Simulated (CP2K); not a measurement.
# BClF2 (chlorodifluoroborane): SVWN5/aug-cc-pVDZ

What is the vertical singlet–triplet gap of BClF2 (chlorodifluoroborane) at SVWN5/aug-cc-pVDZ? 

The calculation is run with CP2K 2026.2.

3 further runs of the same task are left out: 1 that didn't finish, 2 set aside as unsound or not needed.

### Step 1. The structure to begin with

BClF2 has 4 atoms, charge 0, and is taken as a singlet. As SMILES, `FB(F)Cl`. The coordinates come from a PBE0-D4/def2-TZVP relaxation.

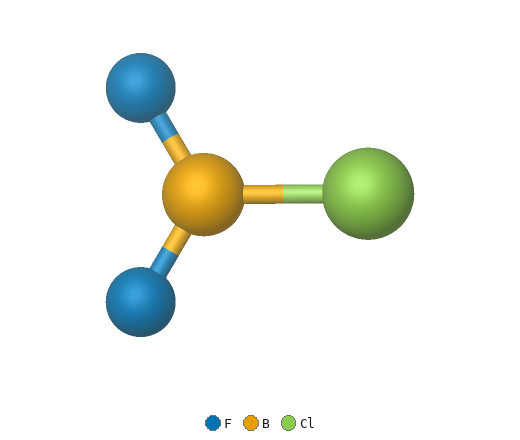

Viewed from a chosen angle; fluorine blue, boron amber, chlorine green.

### Step 2. The energy at SVWN5/aug-cc-pVDZ

The input, qs.inp:

```
&GLOBAL
   PROJECT_NAME qs
   RUN_TYPE ENERGY
   PRINT_LEVEL MEDIUM
&END GLOBAL
&FORCE_EVAL
   METHOD QUICKSTEP
   &DFT
      BASIS_SET_FILE_NAME ./aug_cc_pvdz.basis
      POTENTIAL_FILE_NAME POTENTIAL
      &QS
         METHOD GAPW
         EPS_DEFAULT 1.0E-10
      &END QS
      &MGRID
         CUTOFF 280
         REL_CUTOFF 50
         NGRIDS 4
      &END MGRID
      &POISSON
         PERIODIC NONE
         POISSON_SOLVER MULTIPOLE
      &END POISSON
      &SCF
         SCF_GUESS ATOMIC
         EPS_SCF 1.0E-07
         MAX_SCF 40
         &OT
            MINIMIZER CG
            PRECONDITIONER FULL_SINGLE_INVERSE
         &END OT
         &OUTER_SCF
            EPS_SCF 1.0E-07
            MAX_SCF 10
         &END OUTER_SCF
      &END SCF
      &XC
         &XC_FUNCTIONAL
            &LDA_X
            &END LDA_X
            &LDA_C_VWN
            &END LDA_C_VWN
         &END XC_FUNCTIONAL
      &END XC
      &PRINT
         &MOMENTS
            PERIODIC F
            REFERENCE COM
            MAX_MOMENT 1
         &END MOMENTS
         &MO_CUBES
            NLUMO 3
            NHOMO -1
            WRITE_CUBE F
         &END MO_CUBES
         &LOWDIN ON
         &END LOWDIN
         &HIRSHFELD OFF
         &END HIRSHFELD
      &END PRINT
   &END DFT
   &SUBSYS
      &CELL
         ABC 10.9 10.7 10.1
         PERIODIC NONE
      &END CELL
      &COORD
         F     -0.173700    -1.254300    -0.546300
         B     -0.067100    -0.041300    -0.062000
         F     -1.011600     0.830100    -0.317700
         Cl     1.307900     0.405300     0.905700
      &END COORD
      &TOPOLOGY
         &CENTER_COORDINATES
         &END CENTER_COORDINATES
      &END TOPOLOGY
      &KIND F
         BASIS_SET aug-cc-pVDZ
         POTENTIAL ALL
         LEBEDEV_GRID 194
         RADIAL_GRID 100
      &END KIND
      &KIND B
         BASIS_SET aug-cc-pVDZ
         POTENTIAL ALL
         LEBEDEV_GRID 194
         RADIAL_GRID 100
      &END KIND
      &KIND Cl
         BASIS_SET aug-cc-pVDZ
         POTENTIAL ALL
         LEBEDEV_GRID 194
         RADIAL_GRID 100
      &END KIND
   &END SUBSYS
&END FORCE_EVAL
```

Command:

```console
$ OMP_NUM_THREADS=1 cp2k.psmp qs.inp > qs.out
```

Standard output:

```text
CP2K| version string:                                       CP2K version 2026.2
[...]
 GLOBAL| Method name                                                        CP2K
[...]
 GLOBAL| Run type                                                         ENERGY
[...]
 DFT| Spin restricted Kohn-Sham (RKS) calculation                            RKS
 DFT| Multiplicity                                                             1
[...]
 DFT| Charge                                                                   0
[...]
 FUNCTIONAL| LDA_X:
[...]
 FUNCTIONAL| LDA_C_VWN:
[...]
 QS| Method:                                                                GAPW
[...]
 QS| Density cutoff [a.u.]:                                                140.0
[...]
 QS| Relative density cutoff [a.u.]:                                        25.0
[...]
                             - Atoms:                                          4
[...]
                             - Spherical basis functions:                     96
[...]
 Number of electrons:                                                         40
[...]
     1 OT CG       0.80E-01    0.5     0.80538976      -647.6197030664 -6.48E+02
[...]
     2 OT CG       0.32E+00    0.6     0.00000006      -681.9075376885  5.33E-11
  *** SCF run converged in     2 steps ***
[...]
  Overlap energy of the core charge distribution:               0.00001350649334
  Self energy of the core charge distribution:               -424.22154357511255
  Core Hamiltonian energy:                                   -281.53860261356937
  Hartree energy:                                              61.75465641041035
  Exchange-correlation energy:                                -11.61593047716248
[...]
                     Mulliken Population Analysis
 #  Atom  Element  Kind  Atomic population                           Net charge
       1     F        1          9.227844                             -0.227844
       2     B        2          4.489992                              0.510008
       3     F        1          9.227753                             -0.227753
       4     Cl       3         17.054411                             -0.054411
 # Total charge                             40.000000                  0.000000
[...]
  Dipole moment [Debye]
    X=  0.1515421E+00 Y=  0.4910906E-01 Z=  0.1049134E+00  Total=      0.1907447
[...]
 HOMO - LUMO gap [eV] :    6.875691
 ENERGY| Total FORCE_EVAL ( QS ) energy [hartree]           -681.907537688483217
[...]
```

Run time: 3.8 min. Hardware: 1 thread of Arm Neoverse V2, shared host; peak memory 0.62 GiB.

### Step 3. The triplet, same level

The input, molecule.xyz:

```xyz
4

F     -0.173700    -1.254300    -0.546300
B     -0.067100    -0.041300    -0.062000
F     -1.011600     0.830100    -0.317700
Cl     1.307900     0.405300     0.905700
```

The input, calc.inp:

```
&GLOBAL
  PROJECT_NAME calc
  RUN_TYPE ENERGY
  PRINT_LEVEL MEDIUM
&END

&FORCE_EVAL
  METHOD Quickstep
  &DFT
    BASIS_SET_FILE_NAME ./aug_cc_pvdz.basis
    POTENTIAL_FILE_NAME POTENTIAL
    CHARGE 0
    MULTIPLICITY 3
    LSD T
    &QS
      METHOD GAPW
      EPS_DEFAULT 1.0E-10
    &END
    &MGRID
      CUTOFF 280
      REL_CUTOFF 50
      NGRIDS 4
    &END
    &POISSON
      PERIODIC NONE
      POISSON_SOLVER MULTIPOLE
    &END
    &SCF
      SCF_GUESS ATOMIC
      EPS_SCF 1.0E-06
      MAX_SCF 40
      &OT ON
        MINIMIZER CG
        PRECONDITIONER FULL_ALL
      &END
      &OUTER_SCF
        EPS_SCF 1.0E-06
        MAX_SCF 5
      &END
    &END
    &XC
      &XC_FUNCTIONAL
        &LDA_X
        &END
        &LDA_C_VWN
        &END
      &END
    &END
    &PRINT
      &MOMENTS
        PERIODIC F
        REFERENCE COM
        MAX_MOMENT 1
      &END
      &MO_CUBES
        NLUMO 5
        NHOMO -1
        WRITE_CUBE F
      &END
      &LOWDIN ON
      &END
      &HIRSHFELD OFF
      &END
    &END
  &END
  &SUBSYS
    &CELL
      ABC [angstrom] 10.9 10.7 10.1
      PERIODIC NONE
    &END
    &TOPOLOGY
      COORD_FILE_NAME molecule.xyz
      COORD_FILE_FORMAT XYZ
      &CENTER_COORDINATES
      &END
    &END
    &KIND F
      BASIS_SET aug-cc-pVDZ
      POTENTIAL ALL
      LEBEDEV_GRID 194
      RADIAL_GRID 100
    &END
    &KIND B
      BASIS_SET aug-cc-pVDZ
      POTENTIAL ALL
      LEBEDEV_GRID 194
      RADIAL_GRID 100
    &END
    &KIND Cl
      BASIS_SET aug-cc-pVDZ
      POTENTIAL ALL
      LEBEDEV_GRID 194
      RADIAL_GRID 100
    &END
  &END
&END
```

Command:

```console
$ OMP_NUM_THREADS=1 cp2k.psmp -i calc.inp > calc.out 2>&1
```

Standard output (excerpt; [...] marks lines left out):

```text
CP2K| version string:                                       CP2K version 2026.2
[...]
 GLOBAL| Method name                                                        CP2K
[...]
 GLOBAL| Run type                                                         ENERGY
[...]
 DFT| Spin unrestricted (spin-polarized) Kohn-Sham calculation               UKS
 DFT| Multiplicity                                                             3
[...]
 DFT| Charge                                                                   0
[...]
 FUNCTIONAL| LDA_X:
[...]
 FUNCTIONAL| LDA_C_VWN:
[...]
 QS| Method:                                                                GAPW
[...]
 QS| Density cutoff [a.u.]:                                                140.0
[...]
 QS| Relative density cutoff [a.u.]:                                        25.0
[...]
                             - Atoms:                                          4
[...]
                             - Spherical basis functions:                     96
[...]
 Number of electrons:                                                         21
[...]
     1 OT CG       0.15E+00    0.9     0.19589059      -652.3203831976 -6.52E+02
[...]
    33 OT CG       0.14E+00    1.0     0.00000078      -681.6272459957 -1.86E-09
  *** SCF run converged in    33 steps ***
[...]
  Overlap energy of the core charge distribution:               0.00001350649334
  Self energy of the core charge distribution:               -424.22154357511255
  Core Hamiltonian energy:                                   -281.31582028803552
  Hartree energy:                                              61.74664591838744
  Exchange-correlation energy:                                -11.57358556088619
[...]
                     Mulliken Population Analysis
 #  Atom  Element  Kind  Atomic population (alpha,beta) Net charge  Spin moment
       1     F        1         4.667210     4.497941    -0.165151     0.169269
       2     B        2         2.895262     1.995948     0.108790     0.899315
       3     F        1         4.667169     4.497956    -0.165126     0.169213
       4     Cl       3         8.770358     8.008155     0.221487     0.762204
 # Total charge and spin       21.000000    19.000000    -0.000000     2.000000
[...]
  Dipole moment [Debye]
    X=  0.1712237E+01 Y=  0.5563894E+00 Z=  0.1217729E+01  Total=      2.1735195
[...]
 HOMO - LUMO gap [eV] :    0.054191
 ENERGY| Total FORCE_EVAL ( QS ) energy [hartree]           -681.627245995723570
[...]
```

Run time: 2 min. Hardware: 1 thread of Arm Neoverse V2, shared host; peak memory 0.67 GiB.

### Step 4. Outcome

Level: SVWN5/aug-cc-pVDZ.

```
                                        quantity          value
                           singlet: total energy  -681.90754 Eh
                          singlet: dipole moment         0.19 D
                            singlet: HOMO energy       -8.54 eV
                            singlet: LUMO energy       -1.67 eV
                          singlet: HOMO–LUMO gap        6.88 eV
                           triplet: total energy  -681.62725 Eh
                          triplet: dipole moment         2.17 D
     triplet: HOMO energy (highest over α and β)       -1.39 eV
                                   triplet: ⟨S²⟩          2.002
vertical energy of the triplet above the singlet       7.627 eV
```

**Reading.** At this shape the triplet lies 7.63 eV (176 kcal/mol) above the singlet.
